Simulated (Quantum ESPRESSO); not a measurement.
# Neighbours in AlGa₃N₄, shell by shell

AlGa₃N₄ (space group P4̄3m, No. 215), with a = 4.467 Å. Cell and atoms were relaxed with PBEsol in Quantum ESPRESSO.

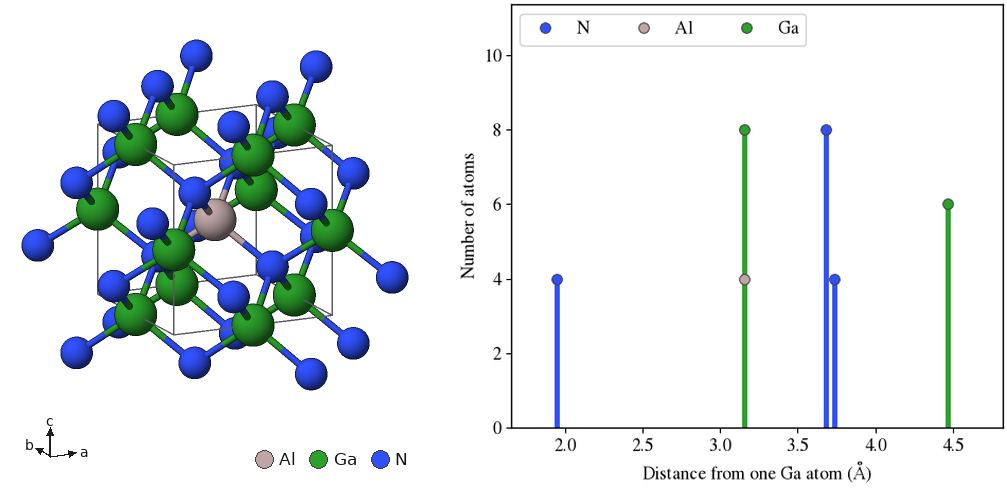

Counting outward from one Ga, the atoms come in shells: 4 N at 1.95 Å, 4 Al at 3.16 Å, 8 Ga at 3.16 Å and 8 N at 3.68 Å. These are the distances at which a pair distribution function of the crystal peaks. The nearest other Ga atoms lie 3.16 Å away, 1.62 times as far as the first shell.

| distance (Å) | element | atoms |
| --- | --- | --- |
| 1.948 | N | 4 |
| 3.158 | Al | 4 |
| 3.158 | Ga | 8 |
| 3.683 | N | 8 |
| 3.738 | N | 4 |
| 4.467 | Ga | 6 |

The structure was constructed for the calculation and doesn't come from an experiment.

Measured cost: 76 s on 4 MPI ranks of Arm Neoverse V2, shared host (Quantum ESPRESSO's pw.x, cell relaxation, PBEsol, AlGa3N4, 8 atoms, k-mesh 6×6×6, cutoff 45 Ry).

[This study's Quantum ESPRESSO runs used version 7.5.]
